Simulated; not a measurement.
# Relaxing random alloy of the zinc-blende GaP-GaAs line, x = 0.375 (64 atoms), part 3 of 3

How does random alloy of the zinc-blende GaP-GaAs line, x = 0.375 (64 atoms) relax, and what do bonds, charges and levels look like afterwards?

Kohn-Sham DFT, PBE, PAW (set soft_2), plane waves.

The cell: 32 Ga, 20 P and 12 As. The host structure and its lattice constant were typed by rule, without a check against the phase diagram. Only the Γ point is sampled in the main run, in a cell whose shortest periodic width is 11 Å.

So far. Step 3 (Cell and atoms relaxed): The relaxation changed the energy by -15.7 meV/atom, and atoms moved by 0.059 Å r.m.s., 0.11 Å at most. Step 6 (K-mesh 2×2×2): Forces differ from those of the single point at the relaxed geometry by 11 meV/Å r.m.s.; the energy by -82 meV/atom, the pressure by -0.27 GPa and the gap by +0.014 eV. It took 3.8 min and 8 cycles; the reference's time can't be set against it, since the two runs asked for unlike analyses.

### 7. Functional HSE06

HSE06 mixes in a quarter of exact exchange at short range, which counters self-interaction, at a higher cost.

This step: Kohn-Sham DFT, HSE06, PAW (set soft_2), plane waves.

input.yaml

```yaml
crystal:
  lattice:
    - [11.20033, -0.00085, 0.00049]
    - [-0.00085, 11.20021, 0.00036]
    - [0.00049, 0.00036, 11.20006]
  atoms:
    [... the 64 atom lines of step 5 ...]
kpoints:
  mp_grid: { grid: [1, 1, 1] }
hamiltonian:
  xc: hse06
scf:
  occupations: { method: fermi_dirac, width: 0.025 }
output:
  forces: true
  stress: true
  populations: true
  dos:
    method: { smearing: { sigma: 0.08 } }
    de: 0.05
    projected: { site_lists: { As: [As], Ga: [Ga], P: [P] } }
  eigenvalues: true
```

Command:

```sh
$ dft run input.yaml --threads 4 --pin off --max-ram 8192MiB --backend cpu --events-out ev --progress --plain --runs-dir out
```

Numbers of over 12 decimals in the logs are rounded to 6 here.

Output:

```text
Warning: output.stress: scf.convergence.dr2_threshold = 1e-7 eV (the SCF's general default) is looser than the 1.6e-9 eV advised for a printed stress (1e-10 eV for each atom of the cell: 64, of which 16 are counted). What an SCF threshold leaves in a stress goes as its square root, and in the free energy as the threshold itself, and one threshold admits the most on a small cell: [...]
Warning: output.stress: scf.exx.energy_threshold = 1e-6 eV is looser than the 1.6e-7 eV advised for a stress under a hybrid functional (1e-8 eV for each atom of the cell: 64, of which 16 are counted). Every SCF of the exchange loop can meet its threshold on dr2 while the loop round them stops early: [...]
exact exchange: scf.exx.singularity resolves to wigner_seitz, which cuts the screened interaction at the faces of the exchange supercell's Wigner-Seitz cell, so that each pair interacts once, at the shortest of its separations (the periodic images that this leaves out come, [...]
[...]
Crystal: 64 atoms, lattice volume = 1405.003 Å³
Basis set: ecut = 420 eV, 27609 PW (Γ), exchange–correlation on 150×150×150 points (8 copies of the dense FFT grid, shifted against one another)
Bands: 418, of which v1, the nominal top of the filled ones, is band 348 counted from 1 (347 counted from 0)
Symmetry: 1 space group operations
[...]
k-points: 1
[...]
SCF iter   1: F=—  HF=-194463.722714 eV  |F-HF|=—  |Δ(HF+E_count)|=         —  Δρ=1.66e-3  dr2=2.29e-2  ethr=1.77e-3  ⟨swp⟩=18.0  Hψ=1745  notcnv=0
[...]
SCF iter   6: F=-194463.736157 eV  HF=-194463.736158 eV  |F-HF|=9.94e-7  |Δ(HF+E_count)|=   3.49e-6  Δρ=2.12e-5  dr2=7.55e-6  ethr=1.23e-9  ⟨swp⟩=6.0  Hψ=1901  notcnv=0  defer=12
[...]
SCF 1 stopped early in 6 iterations: F = -194463.736157 eV  dr2 = 7.55e-6
[...]
Exchange kernel: α = 0.2500, screened, ω = 0.2079 Å⁻¹, Wigner–Seitz truncation, v(0) = 955.1832 eV·Å³, q-mesh 1×1×1, nearest image of the exchange supercell L = 11.20 Å, pair-density grid 50×50×50, without the augmentation charges, whose exchange is taken in its separable form (sized by the pseudopotential files, [...]
Frozen-core exchange: fock
SCF iter   1: F=—  HF=-194506.464566 eV  |F-HF|=—  |Δ(HF+E_count)|=         —  Δρ=1.27e-2  dr2=8.98e-1  ethr=1.09e-8  ⟨swp⟩=20.0  Hψ=2941  notcnv=2
[...]
SCF iter   7: F=—  HF=-194506.213414 eV  |F-HF|=—  |Δ(HF+E_count)|=   7.47e-3  Δρ=2.31e-4  dr2=4.75e-4  ethr=1.09e-8  ⟨swp⟩=5.0  Hψ=1556  notcnv=0
SCF iter   8: F=-194506.213127 eV  HF=-194506.213138 eV  |F-HF|=1.15e-5  |Δ(HF+E_count)|=   2.76e-4  Δρ=2.78e-5  dr2=2.03e-5  ethr=1.09e-8  ⟨swp⟩=4.0  Hψ=1333  notcnv=0
SCF 2 stopped early in 8 iterations: F = -194506.213127 eV  dr2 = 2.03e-5
  Residual-converged pass: ⟨swp⟩=4.0  Hψ=963  notcnv=0  max |occ|·‖R‖ = 6.2e-6 eV (tolerance 6.7e-6 eV)  dr2=2.04e-5  dr2_onsite=2.10e-6  max |Δocc| = 3.6e-22
hybrid outer 1: dexx = +3.103e-1 eV, tail = 9.98e-4 eV
[...]
Frozen-core exchange: fock
SCF iter   1: F=—  HF=-194506.208993 eV  |F-HF|=—  |Δ(HF+E_count)|=         —  Δρ=5.55e-5  dr2=6.77e-5  ethr=7.17e-7  ⟨swp⟩=13.0  Hψ=1067  notcnv=0
[...]
SCF iter   6: F=—  HF=-194506.209026 eV  |F-HF|=—  |Δ(HF+E_count)|=   7.01e-7  Δρ=2.20e-6  dr2=2.05e-7  ethr=2.49e-11  ⟨swp⟩=5.0  Hψ=1360  notcnv=0  defer=12
SCF iter   7: F=-194506.209026 eV  HF=-194506.209026 eV  |F-HF|=3.84e-9  |Δ(HF+E_count)|=   5.09e-8  Δρ=4.20e-7  dr2=9.16e-9  ethr=2.49e-11  ⟨swp⟩=4.0  Hψ=881  notcnv=0  defer=12
SCF 3 converged in 7 iterations: F = -194506.209026 eV  dr2 = 9.16e-9
[...]
hybrid outer 2: dexx = +3.188e-5 eV, tail = 5.02e-7 eV, Δε = 2.74e-3 eV (about 7.58e-5 eV left of the loop's levels), ΔF = 7.24e-3 eV/Å (tail 9.17e-4)
[...]
Frozen-core exchange: fock
SCF iter   1: F=—  HF=-194506.209022 eV  |F-HF|=—  |Δ(HF+E_count)|=         —  Δρ=1.52e-6  dr2=2.96e-8  ethr=3.60e-10  ⟨swp⟩=20.0  Hψ=1313  notcnv=9
[...]
SCF iter   2: F=-194506.209022 eV  HF=-194506.209022 eV  |F-HF|=5.82e-9  |Δ(HF+E_count)|=  3.49e-10  Δρ=5.30e-7  dr2=1.14e-8  ethr=8.08e-12 (applied; sched 2.97e-12)  ⟨swp⟩=4.0  Hψ=1153  notcnv=0
SCF 4 converged in 2 iterations: F = -194506.209022 eV  dr2 = 1.14e-8
[...]
hybrid SCF converged: 3 outer / 17 inner (+6 warm-up), last move |dexx| = 1.85e-8 eV, tail = 2.45e-8 eV
Stability not checked: this state was not tested for a lower state beside it, because the functional holds exact exchange (a hybrid, or Hartree-Fock), whose exchange loop this test does not read (fock_operator; see scf.lower_state_search)
Free energy (F): -194506.209022 eV
Frozen-core exchange: fock
[...]
Internal energy: -194506.209022 eV  (E = F + TS)
E sigma→0 (E₀):  -194506.209022 eV
Fermi energy:    7.626955 eV
[...]
Σ components = -194506.209022   (vs F -194506.209022, Δ=0.00e0)
--- Forces (eV/Å), atoms counted from 1 ---
  atom   1  Ga    -0.02021534     0.02306482    -0.02225289
  atom   2  P     -0.00250865    -0.00087391     0.00616201
  atom   3  Ga     0.00019264    -0.00173210     0.04276000
  atom   4  As     0.00514904     0.00669208    -0.00688997
[...]
atom  64  P     -0.00251724     0.01041683     0.00483253
  max |Σ_I F_I| component: 2.23e-4 eV/Å
--- Stress (GPa, compression-positive) ---
       -1.973066       0.001504      -0.000837
        0.001504      -1.970333       0.000288
       -0.000837       0.000288      -1.970890
  P = ⅓ Tr σ = -1.9714 GPa (-19.714 kbar)
--- Band table (eV) ---
[...]
--- Löwdin populations: 64 sites ---
  site symbol       q [e]
     0     Ga     12.8756
     1      P      5.0696
     2     Ga     12.8804
[...]
63      P      5.0720
  spilling = 0.002086 (of n_electrons = 696.000000)
```

The job ended after 6.8 min (4 threads of Arm Neoverse V2, shared host; peak memory 4.6 GiB).

The program notes that the exchange threshold is loose for the stress and the SCF threshold is loose for the stress.

Geometry and reference: those of the single point at the relaxed geometry.

Forces differ from those of the single point at the relaxed geometry by 15 meV/Å r.m.s.; the pressure by -2.0 GPa and the gap by +0.96 eV. It took 6.8 min and 23 cycles; the reference's time can't be set against it, since the two runs asked for unlike analyses.

The run gave:

- free energy: -194506.2090 eV
- free energy per atom: -3039.1595 eV/atom
- SCF cycles: 23
- pressure: -1.971 GPa
- r.m.s. force component: 0.01541 eV/Å
- longest force: 0.04578 eV/Å
- Fermi energy: 7.627 eV
- gap (highest filled to lowest empty level): 1.912 eV
- spilling of the projection: 0.002086

Löwdin charges by element (they lack the spilled electrons, 0.023 e an atom on average):

```csv
element,coordination,atoms,mean charge (e),spread,least,most
As,all,12,-0.0865,9.0e-4,-0.0883,-0.0851
Ga,all,32,0.122,0.0034,0.116,0.127
P,all,20,-0.0705,9.0e-4,-0.072,-0.0692
```

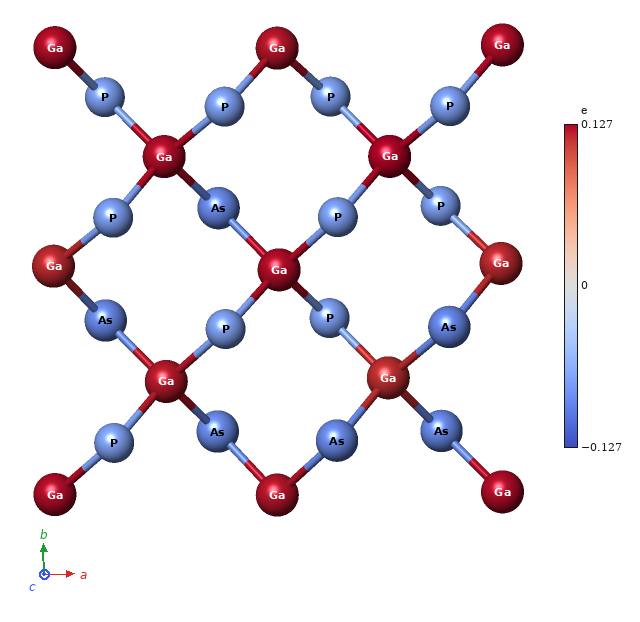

Atoms coloured by Löwdin charge. Drawn is a slice 5 Å thick, seen along the normal of the ab plane.

Density of states as counts of states in windows of 1 eV (from the Fermi level), total and the larger projections:

```csv
from (eV),to (eV),total,P p,Ga p,As p,Ga s
-10,-9,0.0,0.0,0.0,0.0,0.0
-9,-8,11.4,3.9,0.7,1.4,5.2
-8,-7,14.7,4.0,1.0,2.6,6.8
-7,-6,23.9,6.9,2.6,3.6,7.9
-6,-5,8.6,3.2,0.4,1.0,2.4
-5,-4,51.4,19.8,17.2,10.6,2.2
-4,-3,12.1,4.8,4.0,3.1,0.0
-3,-2,58.7,26.9,15.6,15.5,0.0
-2,-1,7.1,1.9,1.6,3.6,0.0
-1,0,4.2,2.0,0.5,1.6,0.0
0,1,1.7,0.0,0.1,0.0,0.9
1,2,31.5,3.3,10.6,1.9,8.0
2,3,24.4,3.5,8.6,2.2,5.4
3,4,18.4,2.3,7.7,1.2,1.8
4,5,40.0,8.1,14.6,5.0,4.6
```

Between -26 and -10 eV lie 384 more states.

The stored curve holds about 576 of the 696 electrons; the rest, give or take the few that broadening carries across the Fermi level, lie in deeper levels below its range.

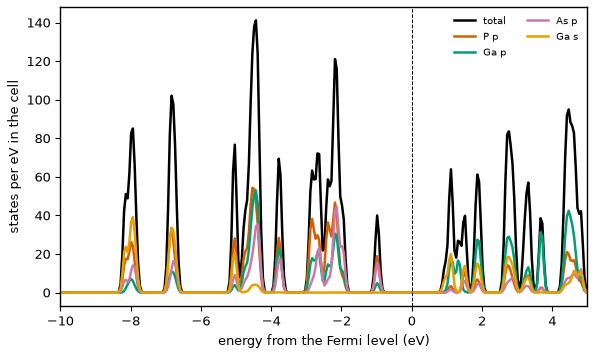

Total and projected density of states, with the broadening of the input.

The levels nearest the highest filled one (over half full), pooled over k-points and spins:

```csv
level less the highest filled one (eV),occupation
-1.00,2
-0.999,2
-0.987,2
-0.0284,2
-0.0221,2
0,2
1.91,0
2.06,0
2.07,0
2.07,0
2.08,0
2.12,0
```

### 8. Functional r2SCAN (500 eV)

The meta-GGA r2SCAN uses the kinetic energy density as well as the density and its gradient. Besides, the cutoff goes from 420 to 500 eV.

This step: Kohn-Sham DFT, r2SCAN, PAW (set soft_2), plane waves.

Changes to input.yaml since step 7:

```diff
@@ -10,3 +10,3 @@
 hamiltonian:
-  xc: hse06
+  xc: r2scan
 scf:
```

Output:

```text
[...]
Crystal: 64 atoms, lattice volume = 1405.003 Å³
Basis set: ecut = 500 eV, 35669 PW (Γ), exchange–correlation on 360×360×360 points (64 copies of the dense FFT grid, shifted against one another)
Bands: 418, of which v1, the nominal top of the filled ones, is band 348 counted from 1 (347 counted from 0)
Symmetry: 1 space group operations
[...]
k-points: 1
[...]
SCF iter   1: F=—  HF=-194872.682739 eV  |F-HF|=—  |Δ(HF+E_count)|=         —  Δρ=9.32e-3  dr2=5.57e-1  dr2_τ=1.94e-1  ethr=1.77e-3  ⟨swp⟩=7.0  Hψ=1482  notcnv=0  defer=41
[...]
SCF iter   8: F=—  HF=-194873.017509 eV  |F-HF|=—  |Δ(HF+E_count)|=   8.60e-7  Δρ=4.63e-6  dr2=5.11e-7  dr2_τ=3.76e-9  ethr=2.92e-10  ⟨swp⟩=3.0  Hψ=648  notcnv=0  defer=59
SCF iter   9: F=-194873.017508 eV  HF=-194873.017508 eV  |F-HF|=5.47e-9  |Δ(HF+E_count)|=   2.38e-7  Δρ=1.48e-6  dr2=2.79e-8  dr2_τ=7.88e-10  ethr=1.44e-11  ⟨swp⟩=13.0  Hψ=2520  notcnv=0
SCF 1 converged in 9 iterations: F = -194873.017508 eV  dr2 = 2.79e-8
[...]
SCF converged after 9 iterations
Free energy (F): -194873.017508 eV
[...]
Internal energy: -194873.017508 eV  (E = F + TS)
E sigma→0 (E₀):  -194873.017508 eV
Fermi energy:    7.627248 eV
[...]
Σ components = -194873.017508   (vs F -194873.017508, Δ=0.00e0)
--- Forces (eV/Å), atoms counted from 1 ---
  atom   1  Ga    -0.02237714     0.02878547    -0.02643679
  atom   2  P     -0.00434321    -0.00078768     0.00881880
  atom   3  Ga    -0.00017084    -0.00560798     0.04599595
  atom   4  As     0.00604304     0.00913137    -0.00854257
[...]
atom  64  P     -0.00407384     0.01336695     0.00745531
  max |Σ_I F_I| component: 1.77e-5 eV/Å
--- Stress (GPa, compression-positive) ---
       -2.541575       0.000852      -0.000502
        0.000852      -2.540752       0.000678
       -0.000502       0.000678      -2.540722
  P = ⅓ Tr σ = -2.5410 GPa (-25.410 kbar)
--- Band table (eV) ---
[...]
--- Löwdin populations: 64 sites ---
  site symbol       q [e]
     0     Ga     12.8920
     1      P      5.0467
     2     Ga     12.8918
[...]
63      P      5.0490
  spilling = 0.002175 (of n_electrons = 696.000000)
```

It took 57 s on 4 threads; peak memory 4.3 GiB.

Geometry and reference: those of the single point at the relaxed geometry.

Forces differ from those of the single point at the relaxed geometry by 17 meV/Å r.m.s.; the pressure by -2.5 GPa and the gap by +0.50 eV. It took 57 s and 9 cycles; the reference's time can't be set against it, since the two runs asked for unlike analyses.

### 9. Functional PBEsol

PBEsol restores the gradient expansion of exchange for slowly varying densities and usually gives shorter bonds in solids than PBE.

This step: Kohn-Sham DFT, PBEsol, PAW (set soft_2), plane waves.

Changes to input.yaml since step 8:

```diff
@@ -10,3 +10,3 @@
 hamiltonian:
-  xc: r2scan
+  xc: pbesol
 scf:
```

Output:

```text
[...]
Crystal: 64 atoms, lattice volume = 1405.003 Å³
Basis set: ecut = 420 eV, 27609 PW (Γ), exchange–correlation on 150×150×150 points (8 copies of the dense FFT grid, shifted against one another)
Bands: 418, of which v1, the nominal top of the filled ones, is band 348 counted from 1 (347 counted from 0)
Symmetry: 1 space group operations
[...]
k-points: 1
[...]
SCF iter   1: F=—  HF=-192356.944364 eV  |F-HF|=—  |Δ(HF+E_count)|=         —  Δρ=1.78e-3  dr2=8.13e-2  ethr=1.77e-3  ⟨swp⟩=7.0  Hψ=1556  notcnv=0  defer=24
[...]
SCF iter   7: F=—  HF=-192356.858875 eV  |F-HF|=—  |Δ(HF+E_count)|=   5.67e-6  Δρ=6.26e-6  dr2=5.69e-7  ethr=4.06e-10  ⟨swp⟩=3.0  Hψ=727  notcnv=0  defer=59
SCF iter   8: F=-192356.858875 eV  HF=-192356.858875 eV  |F-HF|=3.19e-8  |Δ(HF+E_count)|=  8.73e-11  Δρ=1.49e-6  dr2=3.95e-8  ethr=1.44e-11  ⟨swp⟩=12.0  Hψ=2375  notcnv=0
SCF 1 converged in 8 iterations: F = -192356.858875 eV  dr2 = 3.95e-8
[...]
SCF converged after 8 iterations
Free energy (F): -192356.858875 eV
[...]
Internal energy: -192356.858875 eV  (E = F + TS)
E sigma→0 (E₀):  -192356.858875 eV
Entropy (-TS):   -0.000000 eV (-0.000 meV/atom)
Fermi energy:    7.452151 eV
[...]
Σ components = -192356.858875   (vs F -192356.858875, Δ=0.00e0)
--- Forces (eV/Å), atoms counted from 1 ---
  atom   1  Ga    -0.01153373     0.01625403    -0.01477057
  atom   2  P     -0.00365643    -0.00074648     0.00427517
  atom   3  Ga    -0.00079463    -0.00470934     0.02329694
  atom   4  As     0.00325543     0.00601735    -0.00537780
[...]
atom  64  P     -0.00004019     0.00504956     0.00309506
  max |Σ_I F_I| component: 2.33e-6 eV/Å
--- Stress (GPa, compression-positive) ---
       -2.867790       0.000403      -0.000167
        0.000403      -2.867034       0.000879
       -0.000167       0.000879      -2.866910
  P = ⅓ Tr σ = -2.8672 GPa (-28.672 kbar)
--- Band table (eV) ---
[...]
--- Löwdin populations: 64 sites ---
  site symbol       q [e]
     0     Ga     12.9419
     1      P      5.0040
     2     Ga     12.9419
[...]
63      P      5.0057
  spilling = 0.001952 (of n_electrons = 696.000000)
```

Wall time 23 s (4 threads); peak memory 1.9 GiB.

Geometry and reference: those of the single point at the relaxed geometry.

Forces differ from those of the single point at the relaxed geometry by 8.9 meV/Å r.m.s.; the pressure by -2.9 GPa and the gap by -0.077 eV.

### 10. The ladder side by side

Differences are against the single point at the relaxed geometry (Kohn-Sham DFT, PBE, PAW (set soft_2), plane waves), whose r.m.s. force component is 7.7e-4 eV/Å. Energies are set beside the reference only for runs with its functional, potentials and electron count. Times are for 4 threads of Arm Neoverse V2, shared host. The reference's time includes grids, which some other runs skip.

```csv
run,"Δ force, r.m.s. (meV/Å)",Δ energy (meV/atom),Δ pressure (GPa),Δ gap (eV),cycles,time,host memory (GiB)
reference,-,-,-,-,8,23 s,1.9
k-mesh 2×2×2,11.4,-81.9,-0.265,0.0141,8,3.8 min,6.4
functional HSE06,15.4,-,-1.97,0.955,23,6.8 min,4.6
functional r2SCAN (500 eV),17.1,-,-2.54,0.498,9,57 s,4.3
functional PBEsol,8.89,-,-2.86,-0.0771,8,23 s,1.9
```

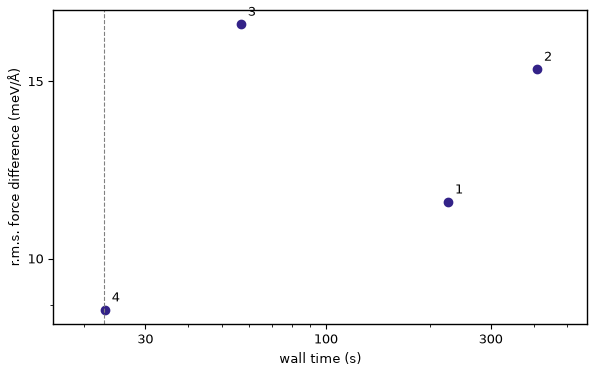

Force difference from the reference against wall time; the dashed line marks the reference's time. Points: 1 k-mesh 2×2×2; 2 functional HSE06; 3 functional r2SCAN (500 eV); 4 functional PBEsol.

### 11. Summary of results

```
energy change in the relaxation                  : -15.72 meV/atom
r.m.s. displacement                              : 0.059 Å
largest displacement                             : 0.108 Å
free energy per atom                             : -3038.4960 eV/atom
density                                          : 4.432 g/cm³
pressure                                         : -0.003138 GPa
r.m.s. force component                           : 0.00077 eV/Å
gap (highest filled to lowest empty level) : 0.9565 eV
wall time of the 7 DFT runs                      : 14 min
```

**Reading.** Relaxation lowers the energy by 15.7 meV/atom and moves atoms by 0.059 Å r.m.s.; the r.m.s. force component goes from 0.35 to 7.7e-4 eV/Å. Displacements are taken in the final cell, so they leave out its strain. By the final cutoffs no bond was broken or made. The cell grew by 0.0 % in volume. First to last step the energy falls by 1.006 eV, across changes of basis; the largest move, 0.11 Å, is that of Ga23, with 1 other atom within 2 % of it. The Ga-As bonds change most in mean length: from 2.425 Å (spread 0.029) to 2.468 Å (spread 0.008). Counting bonds as in the table, all As atoms have 4, all Ga atoms have 4 and all P atoms have 4 bonded neighbours. The highest filled and lowest empty levels differ by 0.957 eV (at Γ alone); a semilocal functional tends to put such gaps too low.

Among the changes of functional, dispersion, potentials or spin set against this reference, functional r2SCAN (500 eV) moves the forces most, by 17 meV/Å r.m.s. The gap changes by +0.96 eV with HSE06.

[Logs are printed without paths, hosts, clocks, repeated set-up lines and the standing remarks that a program may print on its own settings, such as how far it seeks lower states.]

[Hosts, paths, dates, database ids (printed as entryN), source tags and the programs' standing remarks are cut or masked in the printed files.]
